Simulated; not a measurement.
GaH₃O₂S

The calculation's input:

```
crystal:
  periodic: [false, false, false]
  atoms:
    - {symbol: Ga, position_ang: [-0.045344, -0.078779, -0.226826]}
    - {symbol: O, position_ang: [-1.448118, -1.141545, -0.478344]}
    - {symbol: O, position_ang: [0.469276, 0.510629, 1.373560]}
    - {symbol: S, position_ang: [1.119682, 0.547004, -1.961532]}
    - {symbol: H, position_ang: [-1.931825, -1.391629, 0.314553]}
    - {symbol: H, position_ang: [-0.064258, 0.219140, 2.119288]}
    - {symbol: H, position_ang: [1.961787, 1.267180, -1.186399]}
basis:
  gaussian:
    orbitals: def2-TZVPD
output:
  forces: true
  orbitals: {seedname: orbitals}
hamiltonian:
  xc: pbe0
```

Launched as:

```sh
dft run input.yaml --threads 2 --pin off --max-ram 5220MiB --events-out events.jsonl --progress --plain --runs-dir runs
```

Geometry: PBE0-D4/def2-SVP.

Computed with isolated molecule in a Gaussian basis; Kohn-Sham density functional theory, functional PBE0.

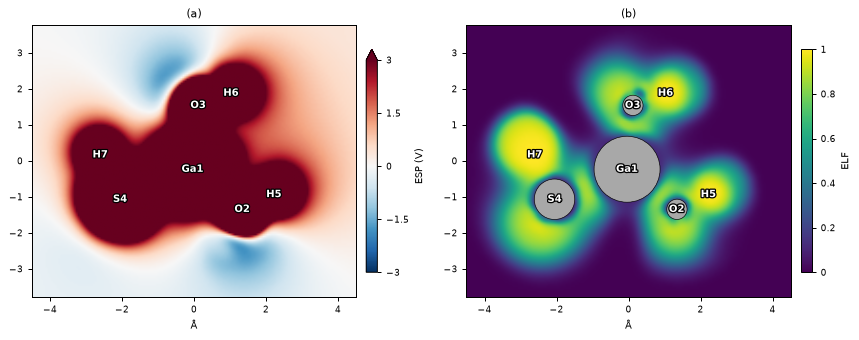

Figure 1. (a) molecular electrostatic potential; (b) ELF on the molecular plane. Grey discs cover the atomic cores in the ELF map.

**What does the map show?**

The section cuts through Ga, O, S and H sites.
Ga–O (1.78 Å): the ELF peaks at about 0.85 in the valence shell of O, 0.6 Å from its nucleus, and is about 0.25 at the midpoint.
Ga–S (2.18 Å): the ELF peaks at about 0.85 in the valence shell of S, 0.9 Å from its nucleus, and is about 0.70 at the midpoint.
O–H (0.96 Å): the ELF climbs to about 1 towards the hydrogen, as it does in any bond to H (a covalent bond by its length).
S–H (1.35 Å): the ELF climbs to about 1 towards the hydrogen.
The ELF also peaks beside O2, S4 and O3, away from the bonds: lone-pair regions.
In this plane, outside the dense part of the molecule, the potential is most negative (−1.8 V) near O2.

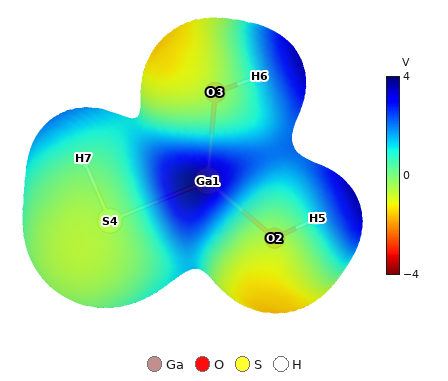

Figure 2. The electrostatic potential painted on the density surface at 0.004 e/bohr³, seen at a tilt; the colour scale runs from red (negative) to blue (positive).

**Where is the surface potential most negative and most positive?**

The most negative region (about −1.6 V) lies over O2, the most positive (about +3.9 V) over Ga1. O2 is a likely acceptor of a hydrogen bond.

**How polar is the molecule by this calculation?**

Its dipole moment is 2.25 D.

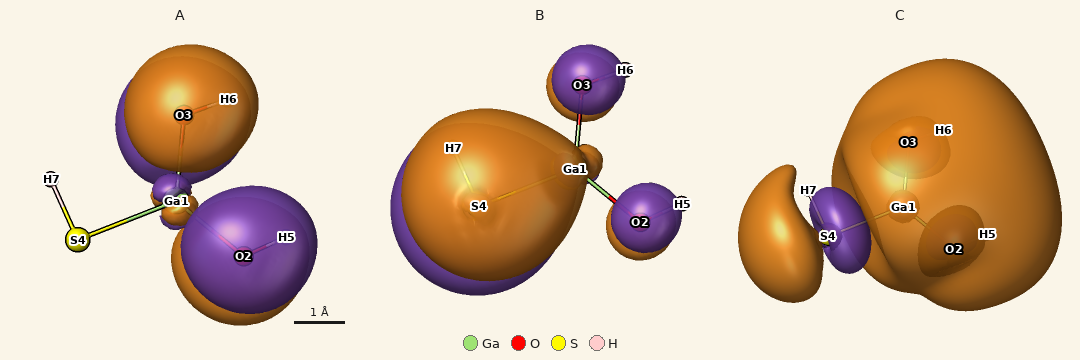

Figure 3. Three frontier orbitals at ±0.04 Å⁻³ᐟ² (orange and purple are the two phases), in no order.

**Which picture is the HOMO−1, the HOMO and the LUMO?**

A is the HOMO−1 (−9.08 eV). It lies mainly on O2 (about 45 %), O3 (about 40 %) and Ga1 (about 10 %); it changes sign across the molecular plane (π type). B is the HOMO (−7.82 eV). It lies mainly on S4 (about 80 %) and Ga1 (about 10 %); it changes sign across the molecular plane (π type). C is the LUMO (−1.27 eV). Its weight (Hirshfeld) is mainly on Ga1 (about 45 %), S4 (about 15 %), H6 (about 10 %), H5 (about 10 %), O3 (about 10 %) and O2 (about 10 %); it is symmetric in the molecular plane (an in-plane orbital: σ, lone-pair or in-plane π type).

**What is the HOMO–LUMO gap?**

6.55 eV between the orbital energies.

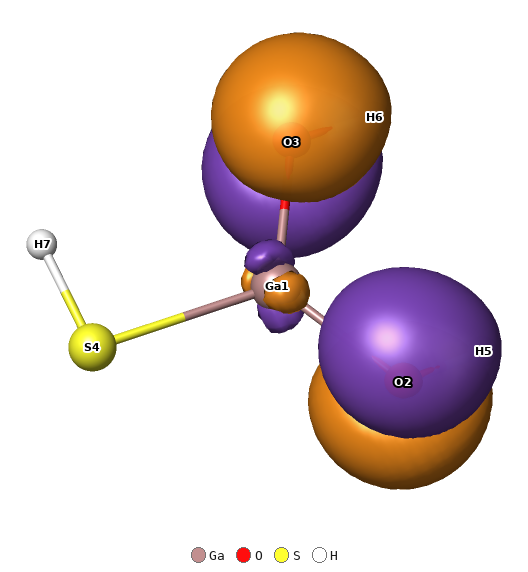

Figure 4. The HOMO−1 at ±0.1 Å⁻³ᐟ² (orange and purple are the two phases), seen at a tilt.

**Describe this orbital and give its energy.**

Its weight (Hirshfeld) is mainly on O2 (about 45 %), O3 (about 40 %) and Ga1 (about 10 %); it changes sign across the molecular plane (π type). Its energy is −9.08 eV.

Time and hardware: the run behind this (7 atoms in its input) took 7.8 s (wall time) on 2 threads of Arm Neoverse V1. The host was shared, and the program was a development build.
